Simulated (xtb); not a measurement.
Geometry relaxation of HfHSCl$_{2}$F (part 1 of 3)

System: HfHSCl$_{2}$F.
Method: GFN2-xTB (xtb 6.7.1).

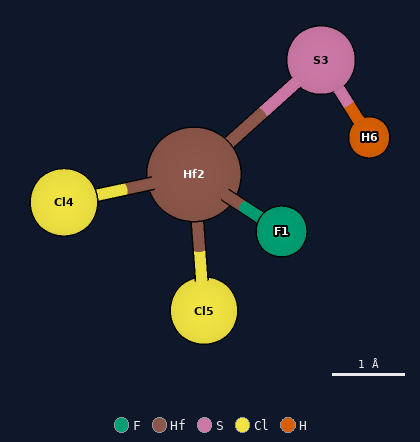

The structure as given in the input (ball-and-stick view, seen at a tilt; atoms are numbered from 1 in the order of the input). Sticks mark near contacts. Bond lengths as drawn: Cl–Hf 2.25 to 2.36 Å, F–Hf 1.99 Å, Hf–S 2.55 Å and H–S 1.28 Å.

The input (struc.tmol):
```
$coord
      0.523113985819     -3.121676379792     -0.641127382302  f
     -1.101313488171      0.259648369524     -0.354663799070  hf
      0.500134916143      0.910659019457      4.146871699663  s
     -4.232665265721     -0.746404024705     -3.036619806922  cl
      1.972703998758      2.109879218145     -3.004437771020  cl
      2.631897162811      0.382404978579      3.118161489200  h
$end
```

Launched with:
```bash
xtb struc.tmol --gfn 2 --ohess loose -c 0 | tee run.log
```

What the program printed:
```
* xtb version 6.7.1
   ID    Z sym.   atoms
    1    9 f      1
    2   72 hf     2
    3   16 s      3
    4   17 cl     4, 5
    5    1 h      6

           -------------------------------------------------
          |                Calculation Setup                |
           -------------------------------------------------

          program call               : xtb struc.tmol --gfn 2 --ohess loose -c 0
          coordinate file            : struc.tmol
          omp threads                :                     1

           -------------------------------------------------
          |                 G F N 2 - x T B                 |
           -------------------------------------------------

      * Hamiltonian:
        H0-scaling (s, p, d)           1.850000    2.230000    2.230000
        zeta-weighting                 0.500000
      * Dispersion:
        s8                             2.700000
        a1                             0.520000
        a2                             5.000000
        s9                             5.000000
      * Repulsion:
        kExp                           1.500000    1.000000
        rExp                           1.000000
      * Coulomb:
        alpha                          2.000000
        third order                    shell-resolved
        anisotropic                    true
        a3                             3.000000
        a5                             4.000000
        cn-shift                       1.200000
        cn-exp                         4.000000
        max-rad                        5.000000

          ...................................................
          :                      SETUP                      :
          :.................................................:
          :  # basis functions                  45          :
          :  # atomic orbitals                  41          :
          :  # shells                           15          :
          :  # electrons                        32          :
          :  max. iterations                   250          :
          :  Hamiltonian                  GFN2-xTB          :
          :  restarted?                      false          :
          :  GBSA solvation                  false          :
          :  PC potential                    false          :
          :  electronic temp.          300.0000000     K    :
          :  accuracy                    1.0000000          :
          :  -> integral cutoff          0.2500000E+02      :
          :  -> integral neglect         0.1000000E-07      :
          :  -> SCF convergence          0.1000000E-05 Eh   :
          :  -> wf. convergence          0.1000000E-03 e    :
          :  Broyden damping             0.4000000          :
          :  net charge                          0          :
          :  unpaired electrons                  0          :
          ...................................................

 iter      E             dE          RMSdq      gap      omega  full diag
   1     -7.5017581 -0.750176E+01  0.384E+01    0.15       0.0  T
   2    -15.6333800 -0.813162E+01  0.307E+01    7.31       1.0  T
   3    -17.1954811 -0.156210E+01  0.194E+01    7.18       1.0  T
   4    -18.6577872 -0.146231E+01  0.136E+01    4.23       1.0  T
   5    -18.5303756  0.127412E+00  0.134E+01    4.75       1.0  T
   6    -19.0196705 -0.489295E+00  0.754E+00    3.21       1.0  T
   7    -19.2531624 -0.233492E+00  0.528E+00    1.99       1.0  T
   8    -19.2217575  0.314049E-01  0.556E+00    2.30       1.0  T
   9    -19.3037548 -0.819973E-01  0.126E+00    1.78       1.0  T
  10    -19.3037739 -0.190329E-04  0.125E+00    1.78       1.0  T
  11    -19.3016724  0.210151E-02  0.646E-01    2.38       1.0  T
  12    -19.3044715 -0.279918E-02  0.182E-01    2.20       1.0  T
  13    -19.3043429  0.128623E-03  0.123E-01    2.15       1.0  T
  14    -19.3044032 -0.602906E-04  0.148E-01    2.21       1.0  T
  15    -19.3043950  0.818290E-05  0.112E-01    2.21       1.0  T
  16    -19.3044822 -0.871430E-04  0.826E-02    2.16       1.0  T
  17    -19.3044758  0.635982E-05  0.711E-02    2.16       1.0  T
  18    -19.3044765 -0.689346E-06  0.504E-02    2.16       1.0  T
  19    -19.3044844 -0.788041E-05  0.596E-03    2.17       6.8  T
  20    -19.3044843  0.104852E-06  0.825E-03    2.17       4.9  T
  21    -19.3044844 -0.104818E-06  0.434E-03    2.17       9.4  T
  22    -19.3044844 -0.129909E-07  0.192E-03    2.17      21.2  T
  23    -19.3044844 -0.174838E-07  0.214E-04    2.17     190.6  T
  24    -19.3044844 -0.144489E-10  0.131E-04    2.17     311.0  T

   *** convergence criteria satisfied after 24 iterations ***

         #    Occupation            Energy/Eh            Energy/eV
      -------------------------------------------------------------
         1        2.0000           -1.1147398             -30.3336
       ...           ...                  ...                  ...
        10        2.0000           -0.4783509             -13.0166
        11        2.0000           -0.4768923             -12.9769
        12        2.0000           -0.4694317             -12.7739
        13        2.0000           -0.4594992             -12.5036
        14        2.0000           -0.4579513             -12.4615
        15        2.0000           -0.4369728             -11.8906
        16        2.0000           -0.4130905             -11.2408 (HOMO)
        17                         -0.3332877              -9.0692 (LUMO)
        18                         -0.3320949              -9.0368
        19                         -0.3303046              -8.9880
        20                         -0.3220454              -8.7633
        21                         -0.3097926              -8.4299
       ...                                ...                  ...
        41                          0.9522190              25.9112
      -------------------------------------------------------------
                  HL-Gap            0.0798028 Eh            2.1715 eV
             Fermi-level           -0.3731891 Eh          -10.1550 eV

 SCC (total)                   0 d,  0 h,  0 min,  0.021 sec
 SCC setup                      ...        0 min,  0.000 sec (  0.630%)
 Dispersion                     ...        0 min,  0.000 sec (  0.172%)
 classical contributions        ...        0 min,  0.000 sec (  0.094%)
 integral evaluation            ...        0 min,  0.003 sec ( 12.883%)
 iterations                     ...        0 min,  0.014 sec ( 66.057%)
 molecular gradient             ...        0 min,  0.004 sec ( 19.001%)
 printout                       ...        0 min,  0.000 sec (  1.071%)

         :::::::::::::::::::::::::::::::::::::::::::::::::::::
         ::                     SUMMARY                     ::
         :::::::::::::::::::::::::::::::::::::::::::::::::::::
         :: total energy             -19.276502594672 Eh    ::
         :: gradient norm              0.053432077841 Eh/a0 ::
         :: HOMO-LUMO gap              2.171545133838 eV    ::
         ::.................................................::
         :: SCC energy               -19.304478478189 Eh    ::
         :: -> isotropic ES            0.008276272920 Eh    ::
         :: -> anisotropic ES          0.000672604099 Eh    ::
         :: -> anisotropic XC         -0.002459254611 Eh    ::
         :: -> dispersion             -0.004646028675 Eh    ::
         :: repulsion energy           0.027975883516 Eh    ::
         :: add. restraining           0.000000000000 Eh    ::
         :: total charge               0.000000000000 e     ::
         :::::::::::::::::::::::::::::::::::::::::::::::::::::

      -----------------------------------------------------------
     |                   =====================                   |
     |                        A N C O P T                        |
     |                   =====================                   |
     |               Approximate Normal Coordinate               |
     |                Rational Function Optimizer                |
      -----------------------------------------------------------
      -----------------------------------------------------------
     |                   =====================                   |
     |                        A N C O P T                        |
     |                   =====================                   |
     |               Approximate Normal Coordinate               |
     |                Rational Function Optimizer                |
      -----------------------------------------------------------

          ...................................................
          :                      SETUP                      :
          :.................................................:
          :   optimization level             loose          :
          :   max. optcycles                   200          :
          :   ANC micro-cycles                  20          :
          :   degrees of freedom                12          :
          :.................................................:
          :   RF solver                   davidson          :
          :   write xtbopt.log                true          :
          :   linear?                        false          :
          :   energy convergence         0.5000000E-04 Eh   :
          :   grad. convergence          0.4000000E-02 Eh/α :
          :   maxmium RF displ.          1.0000000          :
          :   Hlow (freq-cutoff)         0.1000000E-01      :
          :   Hmax (freq-cutoff)         5.0000000          :
          :   S6 in model hess.         20.0000000          :
          ...................................................

generating ANC from exact Hessian ...
Using Lindh-Hessian (1995)
 Shifting diagonal of input Hessian by    9.7325538883000582E-003
 Lowest  eigenvalues of input Hessian
    0.000000    0.000000    0.000000    0.000000    0.000000    0.000000
    0.010000    0.010114    0.010644    0.010966    0.012331    0.012546
    0.013688    0.033847    0.088947    0.151507    0.398263    0.992354
 Highest eigenvalues
    0.013688    0.033847    0.088947    0.151507    0.398263    0.992354

........................................................................
.............................. CYCLE    1 ..............................
........................................................................

 iter      E             dE          RMSdq      gap      omega  full diag
   1    -19.3044844 -0.193045E+02  0.460E-04    2.17       0.0  T
   2    -19.3044844 -0.828280E-10  0.340E-04    2.17     120.1  T
   3    -19.3044844 -0.811610E-09  0.190E-04    2.17     215.4  T
     SCC iter.                  ...        0 min,  0.002 sec
     gradient                   ...        0 min,  0.004 sec
 * total energy  :   -19.2765026 Eh     change       -0.1913847E-10 Eh
   gradient norm :     0.0534318 Eh/α   predicted     0.0000000E+00 (-100.00%)
   displ. norm   :     0.3517097 α      lambda       -0.1120379E-01
   maximum displ.:     0.2342219 α      in ANC's #8, #10, #7, ...

........................................................................
.............................. CYCLE    2 ..............................
........................................................................

 iter      E             dE          RMSdq      gap      omega  full diag
   1    -19.3095099 -0.193095E+02  0.123E+00    2.49       0.0  T
   2    -19.3099661 -0.456197E-03  0.920E-01    2.39       1.0  T
   3    -19.3091590  0.807141E-03  0.825E-01    2.64       1.0  T
   4    -19.3105916 -0.143263E-02  0.450E-01    2.49       1.0  T
   5    -19.3105853  0.629869E-05  0.778E-02    2.44       1.0  T
   6    -19.3106016 -0.163117E-04  0.341E-02    2.46       1.2  T
   7    -19.3106029 -0.128980E-05  0.221E-02    2.45       1.8  T
   8    -19.3106036 -0.685062E-06  0.134E-02    2.45       3.0  T
   9    -19.3106038 -0.176040E-06  0.581E-03    2.45       7.0  T
  10    -19.3106038 -0.663350E-07  0.305E-03    2.45      13.4  T
  11    -19.3106038 -0.374506E-08  0.115E-03    2.45      35.4  T
  12    -19.3106038 -0.237214E-08  0.519E-04    2.45      78.6  T
  13    -19.3106038 -0.626567E-09  0.303E-04    2.45     134.8  T
     SCC iter.                  ...        0 min,  0.009 sec
     gradient                   ...        0 min,  0.004 sec
 * total energy  :   -19.2796004 Eh     change       -0.3097844E-02 Eh
   gradient norm :     0.0392582 Eh/α   predicted    -0.6294846E-02 ( 103.20%)
   displ. norm   :     0.2507629 α      lambda       -0.6487438E-02
   maximum displ.:     0.2057089 α      in ANC's #8, #7, #11, ...

........................................................................
.............................. CYCLE    3 ..............................
........................................................................
```

Time and hardware: the xtb run behind this (6 atoms in its input) took 0.41 s on one thread of Intel Xeon at 2.7 GHz. The host was shared, so the time is rough.
